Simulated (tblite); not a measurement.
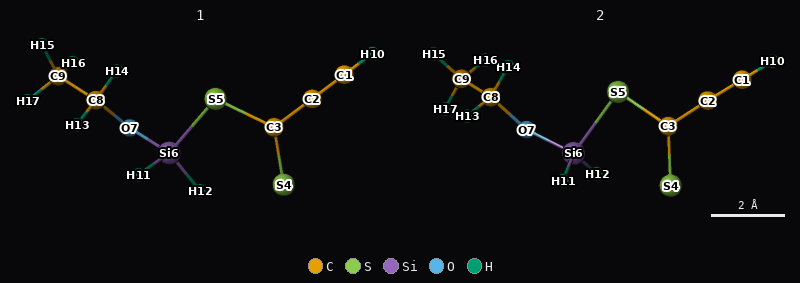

Two geometries of C₅H₈OS₂Si, drawn at one scale. One is the start of a relaxation, the other its converged end. The picture is a ball-and-stick view, seen at a tilt.

Theory: tblite, GFN2-xTB geometry optimisation, gas phase. 

Question: Which of the two is the end point?

Answer: Structure 2 is the relaxed one. Over 108 geometry steps the energy falls by 92.7 kJ/mol. The largest moves after the best rigid fit, 0.72 Å, are those of H11 and H12. By element the largest moves are H 0.72 Å, O 0.51 Å, S 0.43 Å, C 0.27 Å, Si 0.13 Å. Among the contacts that change: S4–Si6 3.357 → 2.972 Å, Si6–O7 1.720 → 1.605 Å, C3–S5 1.816 → 1.726 Å, S5–Si6 2.161 → 2.207 Å. Bond angles that change, for instance: Si6–O7–C8 106.6° → 133.4°, H11–Si6–H12 109.5° → 124.1°, O7–Si6–H12 112.2° → 99.4°. Groups turn about S5–Si6 by about 35°, C8–C9 by about 20°. Cost: 0.95 s on 1 thread of Arm Neoverse V2, on a shared host.
